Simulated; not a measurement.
# Interface layers in Ti/LiH/Ti, part 5 of 6

Aim: how does a layer inserted at one face change the conductance of Ti/LiH/Ti? Both electrodes are Ti hcp(0001); the barrier is LiH rock salt(111) (Li and Li faces). In the first transport cell, after relaxation, the nearest pair of electrode and barrier is Ti–Li at 3.14 Å, at a slant, at the lower face and Ti–Li at 3.15 Å, at a slant, at the upper one. Added layers are forced onto the same net, whatever their own spacing. All share a net of side 2.883 Å, which strains the lower electrode by -1.6 % and the barrier by +1.7 %, against typed lattice constants near PBE's. The first steps treat the bulk electrodes alone.

PBE DFT, plane waves, PAW files (the session's first sound run).

So far, transmission at the Fermi level (a spin, zone mean): step 4 (transmission over a wide range of energy, inserted clean, atomic planes in the …) 1.4e-4; step 5 (conductance, inserted clean, atomic planes in the barrier 9) 1.5e-4. Also channels of the lower lead: step 4 0.667; step 5 0.630.

## (7) T(E) of the junction, inserted 1 monolayer of Ru at the left face, gap between the electrodes 16.41 Å

This step: PBE DFT, plane waves, PAW files; ballistic transmission by layer matching between semi-infinite leads.

System of this step: Ti/1 monolayer of Ru/LiH/Ti. The cell holds 32 atoms: 22 Ti, 1 Ru, 5 Li and 4 H. Cell: a = 2.883 Å, b = 2.883 Å, c = 77.585 Å, α = 90.0°, β = 90.0°, γ = 120.0°. Regions: left electrode, 11 atoms (11 Ti); barrier, 10 atoms (1 Ru, 5 Li and 4 H); right electrode, 11 atoms (11 Ti). Vacuum lies along c.

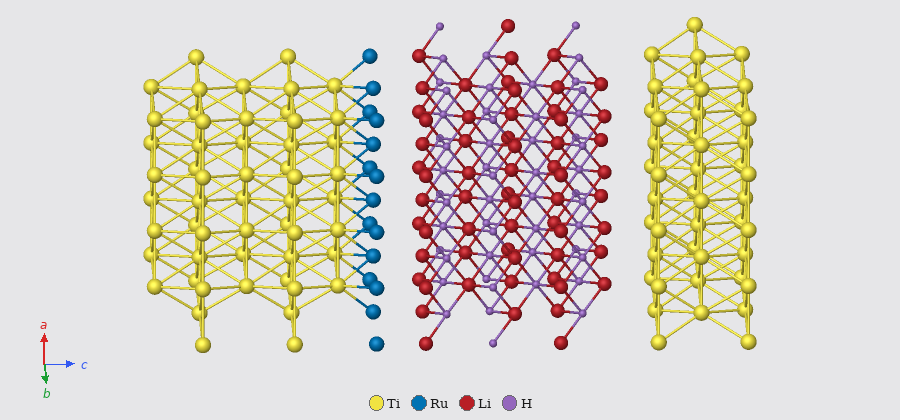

The cell of this step (titanium yellow, ruthenium blue, lithium red, hydrogen purple). Drawn is a stretch of 30 Å of the 64 Å that the atoms span along c, seen along the normal of the ac plane, with neighbouring cells across it. Bonds to atoms that aren't drawn are left out.

A wide window again for the changed junction, to set beside the clean one.

input.yaml reads:

```yaml
crystal:
  lattice:
    - [2.883, 0.0, 0.0]
    - [-1.4415, 2.4967512391, 0.0]
    - [0.0, 0.0, 77.584827474]
  atoms:
    - { symbol: Ti, position: [0.0, 0.0, 0.0902238263] }
    - { symbol: Ti, position: [0.33333333, 0.66666667, 0.1207062132] }
    - { symbol: Ti, position: [0.0, 0.0, 0.1511886001] }
    - { symbol: Ti, position: [0.33333333, 0.66666667, 0.1816709869] }
    - { symbol: Ti, position: [0.0, 0.0, 0.2121533738] }
    - { symbol: Ti, position: [0.33333333, 0.66666667, 0.2426357607] }
    - { symbol: Ti, position: [0.0, 0.0, 0.2731181475] }
    - { symbol: Ti, position: [0.33333333, 0.66666667, 0.3036005344] }
    - { symbol: Ti, position: [0.0, 0.0, 0.3340829213] }
    - { symbol: Ti, position: [0.33333333, 0.66666667, 0.3645653081] }
    - { symbol: Ti, position: [0.0, 0.0, 0.3947517083] }
    - { symbol: Ru, position: [0.33333333, 0.66666667, 0.418943527] }
    - { symbol: Li, position: [0.33333333, 0.66666667, 0.4516740323] }
    - { symbol: H, position: [0.66666667, 0.33333333, 0.4661639629] }
    - { symbol: Li, position: [0.0, 0.0, 0.4816501933] }
    - { symbol: H, position: [0.33333333, 0.66666667, 0.4963065701] }
    - { symbol: Li, position: [0.66666667, 0.33333333, 0.5114999103] }
    - { symbol: H, position: [0.0, 0.0, 0.5262858127] }
    - { symbol: Li, position: [0.33333333, 0.66666667, 0.541413547] }
    - { symbol: H, position: [0.66666667, 0.33333333, 0.5564485879] }
    - { symbol: Li, position: [0.0, 0.0, 0.571753087] }
    - { symbol: Ti, position: [0.33333333, 0.66666667, 0.6062889536] }
    - { symbol: Ti, position: [0.66666667, 0.33333333, 0.6354346919] }
    - { symbol: Ti, position: [0.33333333, 0.66666667, 0.6659170787] }
    - { symbol: Ti, position: [0.66666667, 0.33333333, 0.6963994656] }
    - { symbol: Ti, position: [0.33333333, 0.66666667, 0.7268818525] }
    - { symbol: Ti, position: [0.66666667, 0.33333333, 0.7573642393] }
    - { symbol: Ti, position: [0.33333333, 0.66666667, 0.7878466262] }
    - { symbol: Ti, position: [0.66666667, 0.33333333, 0.8183290131] }
    - { symbol: Ti, position: [0.33333333, 0.66666667, 0.8488113999] }
    - { symbol: Ti, position: [0.66666667, 0.33333333, 0.8792937868] }
    - { symbol: Ti, position: [0.33333333, 0.66666667, 0.9097761737] }
kpoints:
  mp_grid: { grid: [12, 12, 1] }
scf:
  occupations: { method: fermi_dirac, width: 0.1 }
  max_iter: 150
hamiltonian:
  xc: pbe
output:
  transmission:
    kmesh: [18, 18]
    e_range: [-2.5, 2.5]
    de: 0.1
    leads: [[4, 6], [26, 28]]
  dos: { projected: true, e_range: [-6, 5], de: 0.05 }
  write_potential: true
  write_density: true
  volumetric_format: npy
  elf: true
```

The run is started by

```
$ dft run input.yaml --threads 4 --pin off --max-ram 10240MiB --backend cpu --events-out ev --progress --plain --runs-dir out
```

Numbers of over 12 decimals in the logs are rounded to 6 here.

Output:

```text
[...]
Crystal: 32 atoms, lattice volume = 558.466 Å³
Basis set: ecut = 420 eV, 10915 PW (Γ)
Bands: 182, of which v1, the nominal top of the filled ones, is band 150 counted from 1 (149 counted from 0)
Symmetry: 6 space group operations
[...]
k-points: 19 of 144 (time reversal used)
[...]
SCF iter   1: F=—  HF=-61960.157535 eV  |F-HF|=—  |Δ(HF+E_count)|=         —  Δρ=2.12e-2  dr2=3.58e2  ethr=1.77e-3  ⟨swp⟩=11.2  Hψ=14979  notcnv=0
[...]
SCF iter  11: F=-61959.394535 eV  HF=-61959.394535 eV  |F-HF|=4.71e-9  |Δ(HF+E_count)|=   3.27e-9  Δρ=8.32e-7  dr2=8.88e-9  ethr=3.34e-11  ⟨swp⟩=20.3  Hψ=9243  notcnv=0
SCF 1 converged in 11 iterations: F = -61959.394535 eV  dr2 = 8.88e-9
[...]
transmission: 224 of 2220 steps passed
transmission: 444 of 2220 steps passed
[...]
transmission: 2220 of 2220 steps passed
[...]
SCF converged after 11 iterations
Free energy (F): -61959.394535 eV
[...]
Internal energy: -61958.355906 eV  (E = F + TS)
E sigma→0 (E₀):  -61958.875220 eV
Entropy (-TS):   -1.038629 eV (-32.457 meV/atom)
Fermi energy:    9.501379 eV
[...]
--- Band table (eV; the first three rows and the last of 19) ---
  k-point 0: bands = [... 146 lower, 10.0077, 10.0509, 10.1214, 10.1705, 10.1977, 10.2583, 10.2583, 10.2595, ... 28 higher]
  k-point 1: bands = [... 146 lower, 9.9587, 9.9674, 9.9783, 9.9784, 10.0022, 10.0385, 10.1113, 10.1325, ... 28 higher]
  k-point 2: bands = [... 146 lower, 9.6081, 9.6172, 9.6670, 9.6693, 9.7361, 9.7522, 9.8271, 9.8320, ... 28 higher]
  k-point 18: bands = [... 146 lower, 8.8478, 9.1708, 9.3389, 9.3420, 9.3765, 9.3846, 9.3893, 9.4066, ... 28 higher]
--- Transmission ---
  basis      : 61 plane waves across, 60 finite elements along
  points     : 37, standing for a mesh of 18 x 18
[...]
channels       : 6.666667e-1 a spin
[...]
slowest decay  : 0.0463 /Å at (0.2222, 0.2222)
[...]
channels       : 6.666667e-1 a spin
[...]
slowest decay  : 0.0493 /Å at (0.2222, 0.2222)
  junction   : crystal 0 to crystal 1, 18.34 to 55.91 Å
    transmission   : 1.489701e-4 a spin
[...]
```

Run time: 4 min. Hardware: 4 threads of Arm Neoverse V1, shared host; peak memory 3.5 GiB; 16 min of CPU time.

Numbers from this step:

* free energy: -61959.3945 eV
* Fermi energy: 9.501 eV
* transmission at the Fermi level (a spin, zone mean): 1.49e-4
* channels of the lower lead: 0.6667
* channels of the upper lead: 0.6667
* potential step in the lower lead: 50.2 meV
* potential step in the upper lead: 20.8 meV

One spin. Table of transmission, zone mean by energy, zero at the Fermi level:

| energy (eV) | transmission, zone mean |
| --- | --- |
| -2.50 | 5.9e-4 |
| -2.20 | 5.4e-4 |
| -1.90 | 3.4e-4 |
| -1.60 | 9.6e-5 |
| -1.30 | 1.8e-4 |
| -1.00 | 8.8e-4 |
| -0.70 | 5.5e-4 |
| -0.40 | 5.4e-5 |
| -0.10 | 1.2e-4 |
| 0.00 | 1.5e-4 |
| 0.10 | 4.1e-5 |
| 0.40 | 0.00138 |
| 0.70 | 0.0182 |
| 0.80 | 0.0543 |
| 1.00 | 0.0264 |
| 1.30 | 0.102 |
| 1.40 | 0.158 |
| 1.60 | 0.0887 |
| 1.90 | 0.0476 |
| 2.20 | 0.0863 |
| 2.40 | 0.0965 |
| 2.50 | 0.0713 |

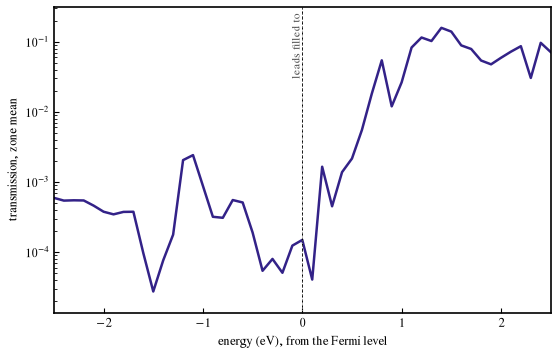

Transmission, zone mean, plotted against energy.

One spin. Table of open channels, zone mean by energy, zero at the Fermi level:

```csv
energy (eV),lower lead,upper lead
-2.500,0.796,0.796
-2.000,0.741,0.741
-1.500,0.571,0.534
-1.000,1.05,1.05
-0.500,1.06,1.06
0.000,0.667,0.667
0.500,1.32,1.32
1.000,0.802,0.802
1.500,1.15,1.16
2.000,1.17,1.17
2.500,1.04,1.04
```

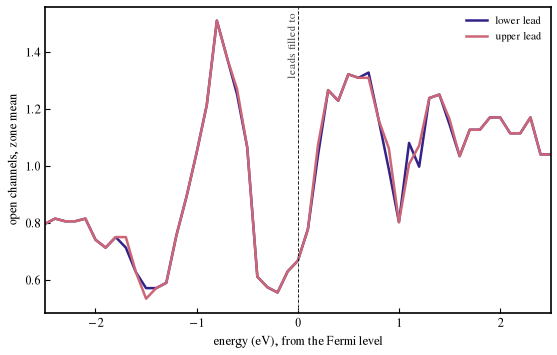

Open channels, zone mean, plotted against energy.

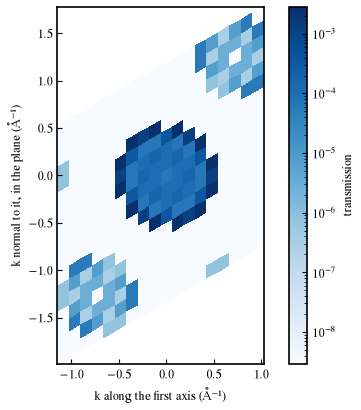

Transmission over k1 and k2. At 0.0000 eV from the Fermi level; zeros and values more than six decades under the largest are shown at that floor.

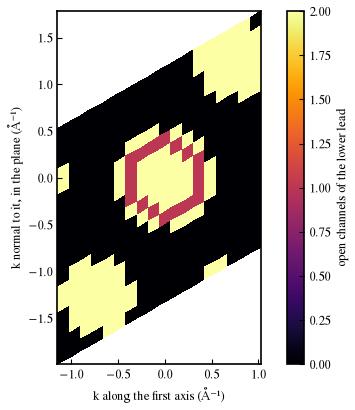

Open channels of the lower lead over k1 and k2. At 0.0000 eV from the Fermi level.

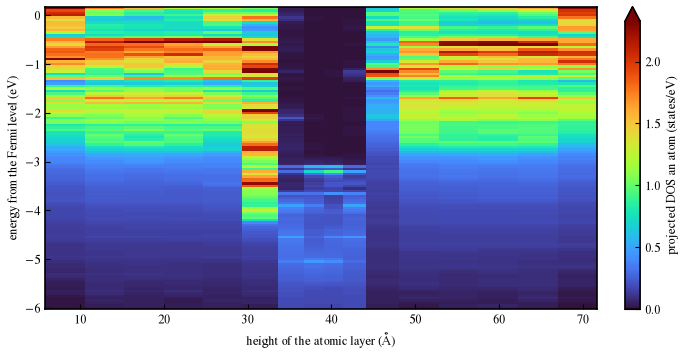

Projected DOS an atom over height of the atomic layer and energy from the Fermi level. Layers: Ti Ti Ti Ti Ti Ti Ti Ti Ti Ti Ti Ru Li H Li H Li H Li H Li Ti Ti Ti Ti Ti Ti Ti Ti Ti Ti Ti; projections on atoms miss part of the total, and the computed bands can run out at the top of the range; a column is the mean of 2 neighbouring layers, the last of those left over.

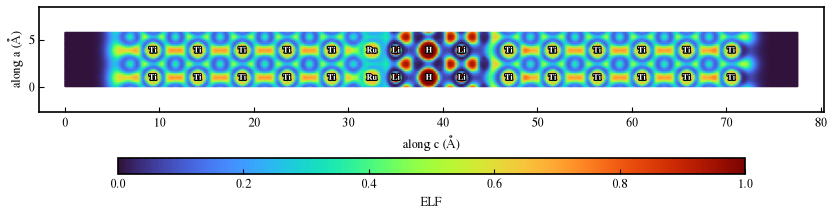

ELF in the ca plane at fractional y = 0.667, with atoms of Ti and Ru and Li and H within 0.2 Å of it. It is the smooth field of the valence electrons, not physical close to the nuclei.

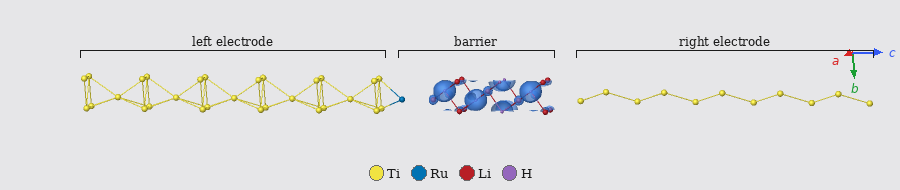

Surface of ELF = 0.85. Bonds to atoms that aren't drawn are left out.

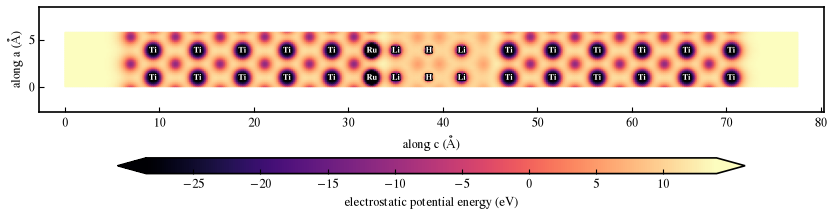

Electrostatic potential energy in the ca plane at fractional y = 0.667, with atoms of Ti and Ru and Li and H within 0.2 Å of it. With pseudopotentials it is smooth inside the atoms' cores, unlike the true potential.

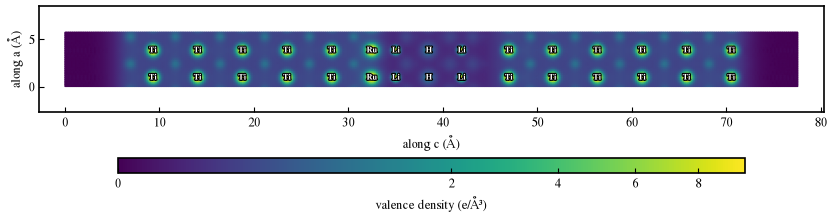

Valence density in the ca plane at fractional y = 0.667, with atoms of Ti and Ru and Li and H within 0.2 Å of it. It is the smooth field of the valence electrons, not physical close to the nuclei. The colour scale is stretched toward low values.

At the Fermi level the transmission is 1.5e-4, as a zone mean for one spin on this coarse mesh. In the worse lead the potential repeats within 50 meV, which the program flags as too much for a lead, so G carries that doubt.

## (8) Conductance, inserted 1 monolayer of Ru at the left face, gap between the electrodes 16.41 Å

The conductance of the changed junction, on the mesh and energies of the first conductance run.

Edit input.yaml of step 7 so:

```diff
@@ -47,10 +47,5 @@
   transmission:
-    kmesh: [18, 18]
-    e_range: [-2.5, 2.5]
-    de: 0.1
+    kmesh: [36, 36]
+    e_range: [-0.26, 0.27]
+    de: 0.0375
     leads: [[4, 6], [26, 28]]
-  dos: { projected: true, e_range: [-6, 5], de: 0.05 }
-  write_potential: true
-  write_density: true
-  volumetric_format: npy
-  elf: true
```

Output:

```text
[...]
Crystal: 32 atoms, lattice volume = 558.466 Å³
Basis set: ecut = 420 eV, 10915 PW (Γ)
Bands: 182, of which v1, the nominal top of the filled ones, is band 150 counted from 1 (149 counted from 0)
Symmetry: 6 space group operations
[...]
k-points: 19 of 144 (time reversal used)
[...]
SCF iter   1: F=—  HF=-61960.157535 eV  |F-HF|=—  |Δ(HF+E_count)|=         —  Δρ=2.12e-2  dr2=3.58e2  ethr=1.77e-3  ⟨swp⟩=11.2  Hψ=14979  notcnv=0
[...]
SCF iter  11: F=-61959.394535 eV  HF=-61959.394535 eV  |F-HF|=4.71e-9  |Δ(HF+E_count)|=   3.27e-9  Δρ=8.32e-7  dr2=8.88e-9  ethr=3.34e-11  ⟨swp⟩=20.3  Hψ=9243  notcnv=0
SCF 1 converged in 11 iterations: F = -61959.394535 eV  dr2 = 8.88e-9
[...]
transmission: 764 of 7620 steps passed
transmission: 1528 of 7620 steps passed
[...]
transmission: 7620 of 7620 steps passed
SCF converged after 11 iterations
Free energy (F): -61959.394535 eV
[...]
Internal energy: -61958.355906 eV  (E = F + TS)
E sigma→0 (E₀):  -61958.875220 eV
Entropy (-TS):   -1.038629 eV (-32.457 meV/atom)
Fermi energy:    9.501379 eV
[...]
--- Band table (eV; the first three rows and the last of 19) ---
  k-point 0: bands = [... 146 lower, 10.0077, 10.0509, 10.1214, 10.1705, 10.1977, 10.2583, 10.2583, 10.2595, ... 28 higher]
  k-point 1: bands = [... 146 lower, 9.9587, 9.9674, 9.9783, 9.9784, 10.0022, 10.0385, 10.1113, 10.1325, ... 28 higher]
  k-point 2: bands = [... 146 lower, 9.6081, 9.6172, 9.6670, 9.6693, 9.7361, 9.7522, 9.8271, 9.8320, ... 28 higher]
  k-point 18: bands = [... 146 lower, 8.8478, 9.1708, 9.3389, 9.3420, 9.3765, 9.3846, 9.3893, 9.4066, ... 28 higher]
--- Transmission ---
  basis      : 61 plane waves across, 60 finite elements along
  points     : 127, standing for a mesh of 36 x 36
[...]
filled         : 34.9 meV under the level at which it is neutral
    channels       : 6.296296e-1 a spin
[...]
slowest decay  : 0.0265 /Å at (0.1944, 0.0278)
[...]
filled         : 37.0 meV under the level at which it is neutral
    channels       : 6.203704e-1 a spin
[...]
slowest decay  : 0.0225 /Å at (0.1944, 0.0278)
  junction   : crystal 0 to crystal 1, 18.34 to 55.91 Å
    transmission   : 8.978969e-5 a spin
[...]
resistance     : 8.8489e0 Ω µm² beyond half of each lead's own
```

Wall time 5.4 min (4 threads); peak memory 3 GiB; 20 min of CPU time.

Numbers from this step:

```
transmission at the Fermi level (a spin, zone mean) : 8.98e-5
channels of the lower lead                          : 0.6296
channels of the upper lead                          : 0.6204
junction conductance                                : 1.13e11 S/m²
error estimates by source, in the log's order       : 4.9, 9, 32.2, 106.5, 7.7 %
resistance-area product beyond the leads            : 8.849 Ω um²
```

One spin. Table of transmission, zone mean by energy, zero at the Fermi level:

```
energy (eV)  transmission, zone mean
     -0.260                   6.8e-5
     -0.223                   7.0e-5
     -0.185                   7.4e-5
     -0.147                   9.3e-5
     -0.110                   1.1e-4
     -0.072                   9.2e-5
     -0.035                   1.0e-4
      0.003                   9.0e-5
      0.040                   9.2e-5
      0.077                   4.9e-5
      0.115                   6.6e-5
      0.152                   8.6e-5
      0.190                  0.00117
      0.228                   5.5e-4
      0.265                   3.7e-4
```

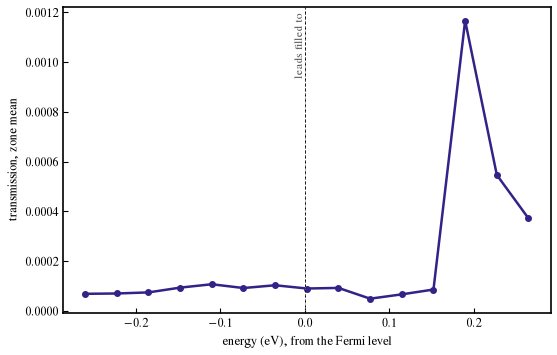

Transmission, zone mean against energy.

One spin. The open channels, zone mean by energy, zero at the Fermi level:

```
energy (eV)  lower lead  upper lead
     -0.260         0.5         0.5
     -0.223       0.537       0.509
     -0.185       0.556       0.560
     -0.147       0.600       0.582
     -0.110       0.630       0.606
     -0.072       0.574       0.593
     -0.035       0.579       0.583
      0.003       0.630       0.620
      0.040       0.676       0.671
      0.077       0.722       0.704
      0.115       0.824       0.824
      0.152       0.898       0.889
      0.190        1.04        1.02
      0.228        1.16        1.15
      0.265        1.28        1.27
```

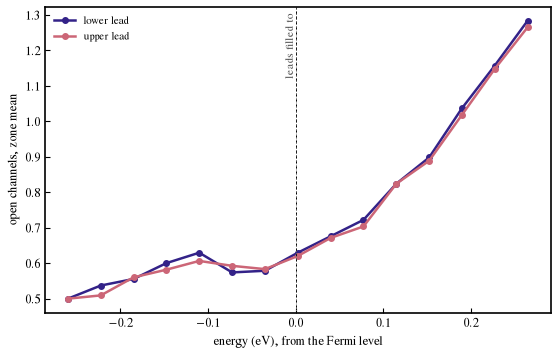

Open channels, zone mean, plotted against energy.

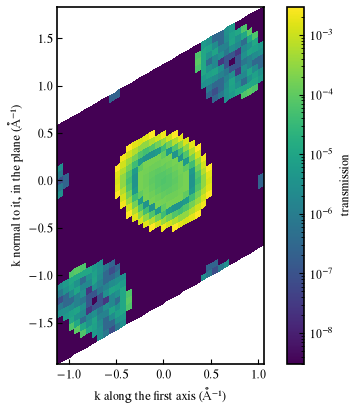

Transmission over k1 and k2. At 0.0025 eV from the Fermi level; zeros and values more than six decades under the largest are shown at that floor.

G = 1.1e11 S/m² (1/G = 8.85 Ω µm²), 0.58 times the clean junction, a change inside the error estimates. The largest error estimate is 106 %, from the leads' potential steps. In the worse lead the potential repeats within 50 meV, which the program flags as too much for a lead, so G carries that doubt.

(Part 5 of 6 ends here.)

[Logs are printed without paths, hosts, clocks, repeated set-up lines and the standing remarks that a program may print on its own settings, such as how far it seeks lower states.]

[Hosts, paths, dates, database ids (printed as entryN), source tags and the programs' standing remarks are cut or masked in the printed files.]
